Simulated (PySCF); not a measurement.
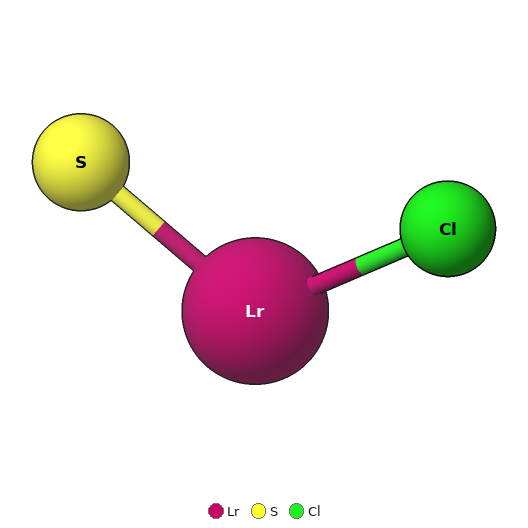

Rendered structure (ball-and-stick style). Every bond is drawn as one stick, whatever its order.

The species is neutral and a spin singlet.

Description:

Formula LrSCl. The point group is Cs. Coordination: 1 Lr bent.

More results for the same structure follow; atom numbers are the same in all pictures, views and colours differ. The computed structure is the end point of a PBE0/RSC97/def2-SVP with core potentials optimisation.

**Shape**

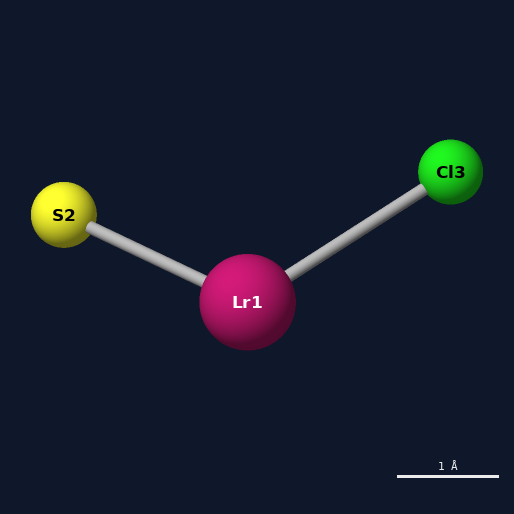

Atoms carry their numbers in the input.

Which atoms are bonded, and how long are the bonds?

```tsv
bond	length (Å)
Lr1–S2	2.293
Lr1–Cl3	2.431
```

**Electronic properties**

Method: RKS-based PBE0, Lr Stuttgart RSC 1997 with ECP60, S def2-SVP, Cl def2-SVP; scalar-relativistic core potentials; density fitting (PySCF 2.14.0).

Estimate the harmonic zero-point energy.

5.3 kJ/mol.

What is the LUMO energy (Kohn–Sham orbital)?

−3.35 eV.

What is the HOMO energy (Kohn–Sham orbital)?

−6.46 eV.

Give the ideal-gas entropy at 298 K (rigid rotor, harmonic) at this level.

318.9 J/(mol K).

**Vibrations**

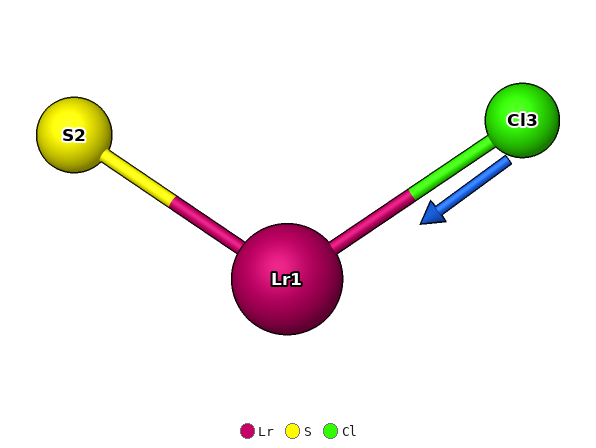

The arrows show one normal mode. Harmonic vibrations computed with RKS-based PBE0, Lr Stuttgart RSC 1997 with ECP60, S def2-SVP, Cl def2-SVP; scalar-relativistic core potentials; density fitting (PySCF 2.14.0) at a stationary point of the same level.

Describe the motion.

Mostly Lr–Cl stretching.

Estimate its harmonic wavenumber.

333 cm⁻¹, symmetry a' in Cs, infrared intensity 46 km/mol; it is mode 2 of 3 counted from the lowest.

**Charges**

The questions are on Mulliken charges. Method: RKS-based PBE0, Lr Stuttgart RSC 1997 with ECP60, S def2-SVP, Cl def2-SVP; scalar-relativistic core potentials; density fitting (PySCF 2.14.0).

List the Mulliken charges.

| atom | value (e) |
| --- | --- |
| Lr1 | 0.57 |
| S2 | −0.30 |
| Cl3 | −0.27 |

**Dipole moment**

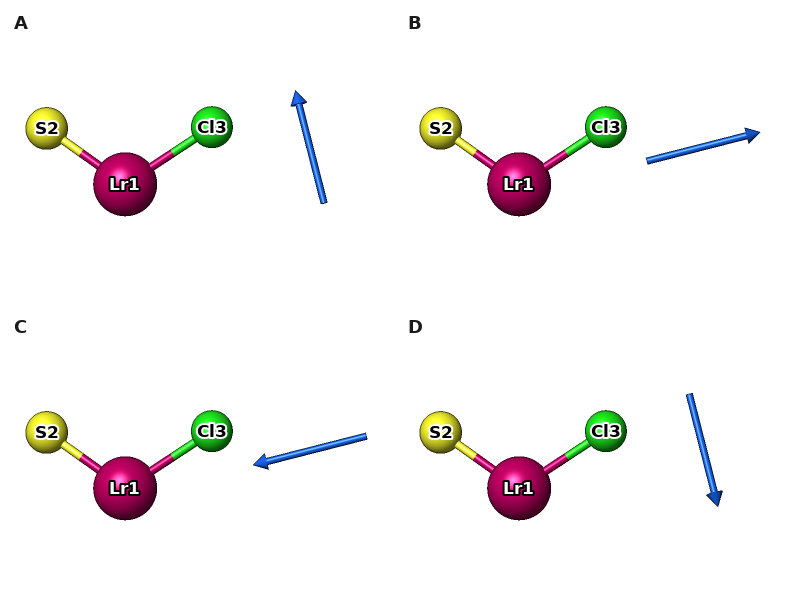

The same molecule four times, each with an arrow. Level of theory: RKS-based PBE0, Lr Stuttgart RSC 1997 with ECP60, S def2-SVP, Cl def2-SVP; scalar-relativistic core potentials; density fitting (PySCF 2.14.0).

Which arrow points along the dipole moment, from the negative to the positive end?

D. The dipole moment is 7.34 D; it points from the side of S2 to the side of Lr1 (the outermost atoms at the two ends).

Mulliken values depend strongly on the basis set and can even reverse the polarity of a bond. The search tried a few shapes and spins; others may lie lower.

Timing: the PySCF run behind this (3 atoms in its input) took 58 s of wall time on 4 threads (processor not recorded).
